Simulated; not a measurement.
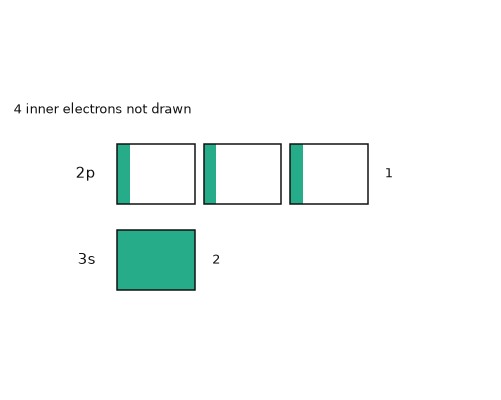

Fig. 1: The outer shells as the input fills them: a box for each of the 2l + 1 orbitals, shaded by the share of the shell that is filled, with the electron count at the right.

**Atomic calculation for F²⁺**

- system: F²⁺ (Z = 9, 7 electrons) in the configuration [He] 2s2 2p1 3s2 (high spin).
- method: non-relativistic Kohn-Sham, PBEsol, spin-polarised, spherical densities, point nucleus (the in-house radial solver)

## Key numbers

- outcome: converged
- total energy: −94.167994 hartree
- kinetic energy: 93.983091 hartree
- electron–nucleus energy: −210.734857 hartree
- Hartree energy: 30.449648 hartree
- exchange–correlation energy: −7.865875 hartree
- radius at density 0.001 e/bohr³: 3.96 bohr
- SCF iterations: 13
- hardware: 1 CPU thread, shared host

## Input file
```
Z 9
configuration [He] 2s2 2p1 3s2
relativity non-relativistic
functional pbe_sol,pbe_sol
spin polarised
nucleus point
```

Energies in input and log are in hartree, lengths in bohr.

The run was one of a batch that the task file lists, launched with:
```bash
python <driver script> task.json out
```

## Output
```
1s      1   1.0000         -27.46957504
2s      1   1.0000          -3.42075042
2p      1   1.0000          -2.78676256
3s      1   1.0000          -0.82937815
1s      2   1.0000         -27.41833366
2s      2   1.0000          -3.30039371
2p      2   0.0000          -2.65477295
3s      2   1.0000          -0.81827708
Etot -94.1679938512026
Ekin 93.98309058396627
Encl -210.73485693776422
Eh 30.449647860487225
Exc -7.865875357891865
err 2.3130659244035213e-10
it 13
```

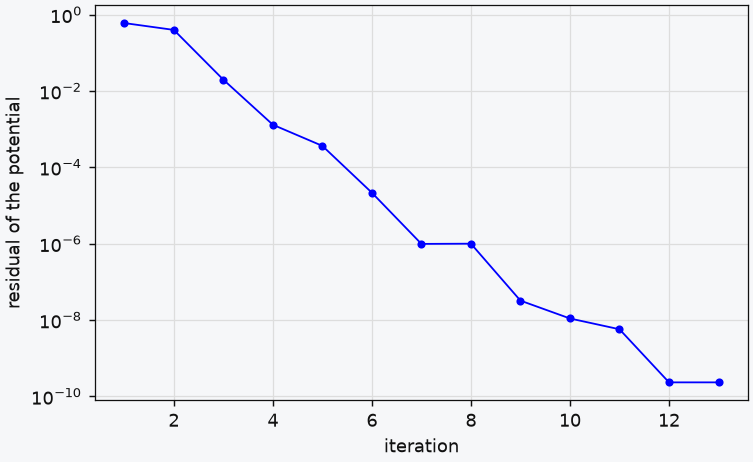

Fig. 2: Convergence: residual of the potential against the iteration. The residual falls almost steadily, with no more than small rises or pauses. It goes from 0.60 to 2.3×10⁻¹⁰ in 13 steps.

## Slater integrals of the outer shells (hartree)

| integral | value |
| --- | --- |
| F0(3s,3s) | 0.3637 |
| F0(3s,2p) | 0.4764 |
| G1(3s,2p) | 0.0407 |
| F0(3s,2s) | 0.4716 |
| G0(3s,2s) | 0.0322 |
| F0(3s,1s) | 0.5290 |
| G0(3s,1s) | 0.0183 |
| F0(2p,2p) | 1.1678 |
| F2(2p,2p) | 0.5488 |
| F0(2p,2s) | 1.1081 |
| G1(2p,2s) | 0.6623 |
| F0(2p,1s) | 1.6152 |
| G1(2p,1s) | 0.2294 |
| F0(2s,2s) | 1.0686 |

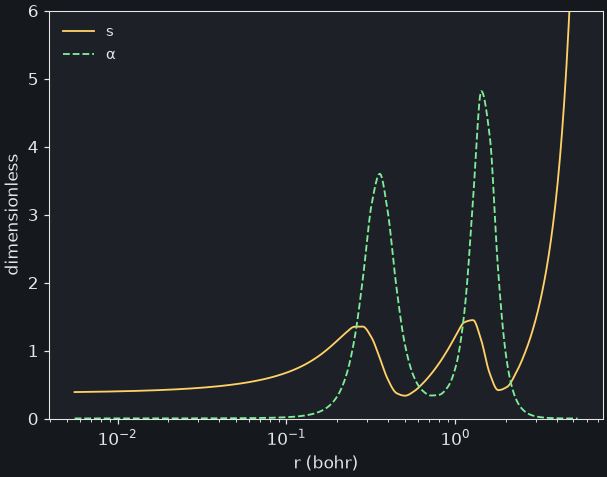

Fig. 3: The reduced density gradient s and the kinetic indicator α = (τ − τW)/τunif, the ingredients of GGAs and meta-GGAs. s starts near 0.39 at the inner end, has maxima between the shells at r = 0.28 bohr (1.35) and 1.3 bohr (1.45), and grows in the tail, to 9.3 at 5.3 bohr (off the top of the plot). α peaks at r = 0.36 bohr (3.6) and 1.4 bohr (4.8), where shells overlap, and is small where one s orbital dominates.

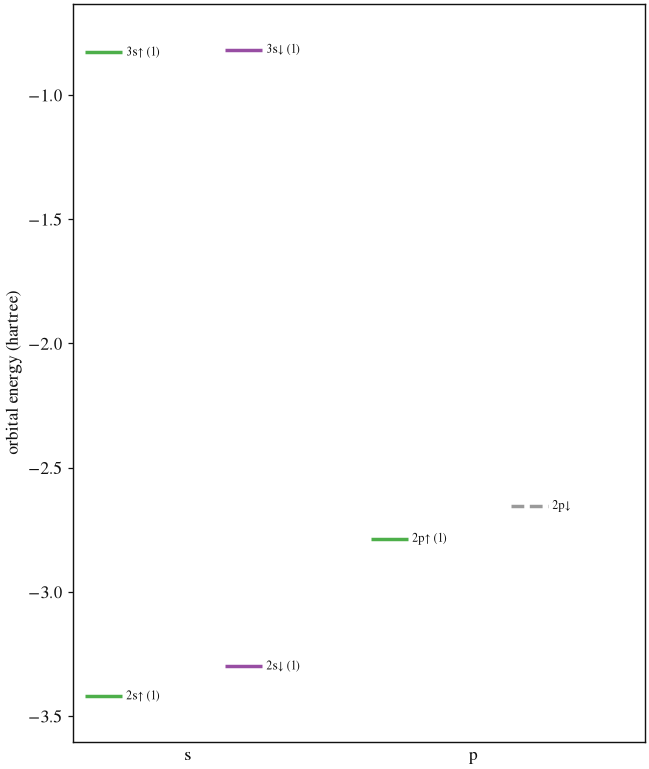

Fig. 4: The outer levels are drawn by angular momentum (occupations in brackets, up spins at the left of each column and down spins at the right, empty levels dashed). The highest occupied level is 3s down at −0.818 hartree. From the top down the occupied levels run 3s down (−0.818 hartree), 3s up (−0.829 hartree), 2p up (−2.79 hartree), 2s down (−3.30 hartree), 2s up (−3.42 hartree). The lowest empty level drawn is 2p down at −2.65 hartree, below the highest occupied one, so this filling isn't the aufbau one. The largest exchange splitting (down less up) among the shells drawn in both spins is that of 2p, 0.132 hartree. The order isn't aufbau: the empty 2p down level lies under the highest occupied one.

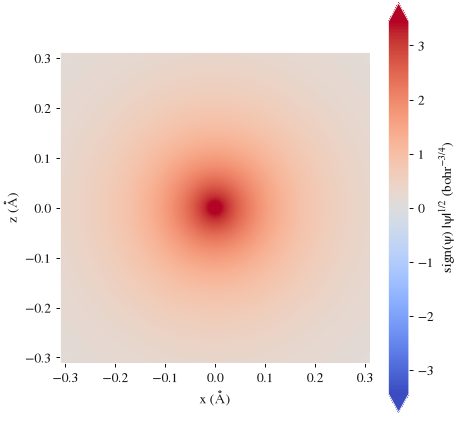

Fig. 5: One occupied orbital of up spin is shown. In the xz plane through the nucleus, the colour gives the signed square root of ψ. (1 bohr = 0.529 Å.) The radial function comes from the spherical calculation and is multiplied by a real spherical harmonic; the overall sign is chosen so that the largest lobe of P(r) is positive. It is 1s of up spin. It has no angular node and no radial node. The maximum of P² lies at 0.115 bohr, ⟨r⟩ = 0.177 bohr, 90 % of the charge lies within 0.316 bohr, and the eigenvalue is −747.5 eV, with 1 electron in the shell for this spin.

Time and hardware: the run behind this took 0.08 s of wall time on one thread (processor not recorded).
